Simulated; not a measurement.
# Relaxation around a Cu interstitial in BAs

A Cu interstitial in BAs, a crystal with space group F4̄3m: neutral, in a supercell of 55 atoms whose total spin moment was set to 1 μB. The atoms were relaxed with r²SCAN.

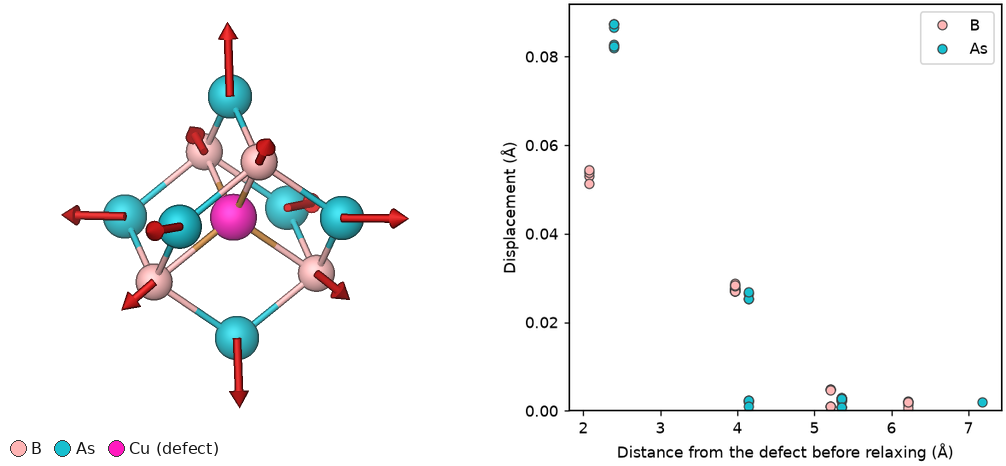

Left: the surroundings of the defect before relaxing, with arrows 17 times as long as the displacements. Right: how far each other atom moves.

The nearest neighbours of the Cu atom are four B. Their distance from it grows from 2.07 to 2.12 Å on average. The largest displacement of another atom is 0.09 Å; beyond 5.1 Å, half the shortest distance between a defect and its periodic image, no atom moves by more than 0.01 Å.

Run time: 9.5 min on 8 threads of Intel Xeon Platinum 8259CL at 2.50GHz (Skylake/Cascade Lake), shared host (relaxation of atoms, r2SCAN, spin-polarised, CuB27As27, 55 atoms, k-mesh 2×2×2, cutoff 500 eV).
